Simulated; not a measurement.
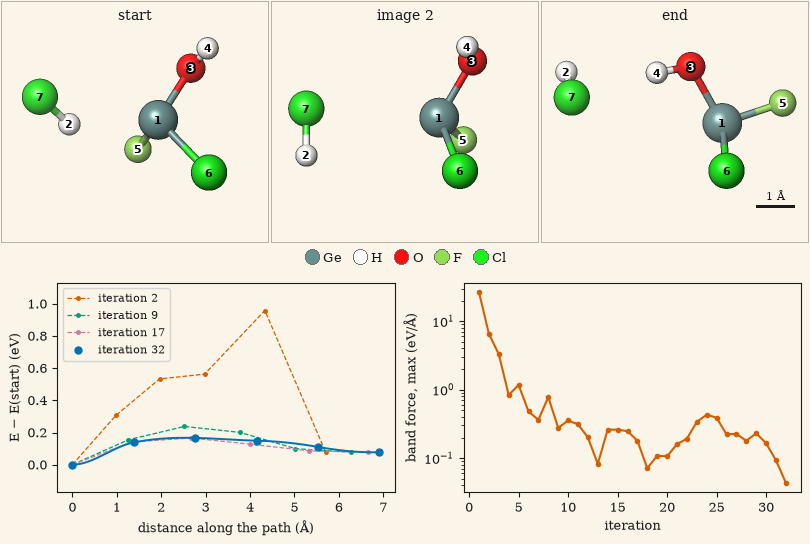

A nudged-elastic-band calculation for GeH₂OCl₂F (multiplicity 2). Images are numbered from 0 (start) to 5 (end). The plot follows the band through its iterations. The picture is a ball-and-stick view, seen at a tilt.

Method: UKS PBE0/def2-SVP.

The input:
```yaml
crystal:
  periodic: [false, false, false]
  atoms:
    - { symbol: Ge, position_ang: [0.114069, -0.72654, 0.002715] }
    - { symbol: H, position_ang: [-0.438089, 0.852403, 2.299533] }
    - { symbol: O, position_ang: [1.576197, 0.003872, -0.670582] }
    - { symbol: H, position_ang: [2.203415, -0.64387, -1.01696] }
    - { symbol: F, position_ang: [-0.818366, 0.711957, 0.385663] }
    - { symbol: Cl, position_ang: [-1.024369, -1.77417, -1.528919] }
    - { symbol: Cl, position_ang: [0.204843, 0.183648, 3.204349] }
magnetization:
  spin_polarized: true
  initial_magnetization: 1
basis:
  gaussian: { orbitals: def2-SVP }
hamiltonian:
  xc: pbe0
neb:
  order_check: false
  images: 4
  f_tol: 0.05
  max_iterations: 60
  climbing: false
  final_atoms:
    - { symbol: Ge, position_ang: [-0.58153061, -0.11217378, -0.81833664] }
    - { symbol: H, position_ang: [0.82288928, 0.74497097, 3.28517387] }
    - { symbol: O, position_ang: [0.9918408, 0.29576738, -0.12777222] }
    - { symbol: H, position_ang: [1.11468162, -0.11196237, 0.74483164] }
    - { symbol: F, position_ang: [-0.49672817, 0.57742933, -2.40864686] }
    - { symbol: Cl, position_ang: [-0.80176442, -2.26409038, -1.05758774] }
    - { symbol: Cl, position_ang: [0.76831151, -0.52264114, 3.05813695] }
  initial_path:
    images:
      - { positions_ang: [[0.114069, -0.72654, 0.002715], [-0.438089, 0.852403, 2.299533], [1.576197, 0.003872, -0.670582], [2.203415, -0.64387, -1.01696], [-0.818366, 0.711957, 0.385663], [-1.024369, -1.77417, -1.528919], [0.204843, 0.183648, 3.204349]] }
      - { positions_ang: [[0.05341945, -0.44590528, 0.00782782], [-0.24731982, 0.48789241, 2.105142], [1.58310546, 0.075778, -0.65830793], [2.12774949, -0.67511013, -0.92684946], [-0.89397808, 0.92837002, 0.03971945], [-0.97206462, -1.83777625, -1.20704393], [0.16678812, 0.07405122, 3.31531106]] }
      - { positions_ang: [[-0.00723011, -0.16527055, 0.01294064], [-0.05655064, 0.12338183, 1.91075099], [1.59001392, 0.147684, -0.64603387], [2.05208397, -0.70635026, -0.83673893], [-0.96959015, 1.14478303, -0.3062241], [-0.91976024, -1.9013825, -0.88516887], [0.12873325, -0.03554556, 3.42627313]] }
      - { positions_ang: [[-0.14635003, -0.04239731, -0.15126969], [0.19564501, 0.10189542, 2.10787917], [1.47314268, 0.20606308, -0.53747191], [1.8343373, -0.59996873, -0.4843806], [-0.90526259, 1.1178775, -0.86508607], [-0.87523932, -1.99936657, -0.79090262], [0.24142695, -0.17680339, 3.39703072]] }
      - { positions_ang: [[-0.36394032, -0.07728555, -0.48480316], [0.50926714, 0.4234332, 2.69652652], [1.23249174, 0.25091523, -0.33262207], [1.47450946, -0.35596555, 0.13022552], [-0.70099538, 0.84765341, -1.63686647], [-0.83850187, -2.13172848, -0.92424518], [0.50486923, -0.34972226, 3.22758384]] }
      - { positions_ang: [[-0.58153061, -0.11217378, -0.81833664], [0.82288928, 0.74497097, 3.28517387], [0.9918408, 0.29576738, -0.12777222], [1.11468162, -0.11196237, 0.74483164], [-0.49672817, 0.57742933, -2.40864686], [-0.80176442, -2.26409038, -1.05758774], [0.76831151, -0.52264114, 3.05813695]] }
```

Command:
```bash
dft run input.yaml --threads 4 --pin off --max-ram 5120MiB --backend cpu --events-out ev --progress --plain --runs-dir out
```

How did the profile develop, and is the result final?

Answer. The run is converged, with reservations. The band converged in 32 iterations. The largest component of the band force went from 26 to 0.043 eV/Å. No image climbed, so unless symmetry puts the highest image on the saddle point, the true maximum along this path can be higher. The first iteration put the highest image at 6.852 eV. The highest point, image 2, lies 0.167 eV above the start and 0.089 eV above the end; the end is at +0.077 eV relative to the start.

Cost: 4.6 min on 4 threads of AMD EPYC 7B13 (Zen 3) (shared host), peak memory 0.42 GiB.
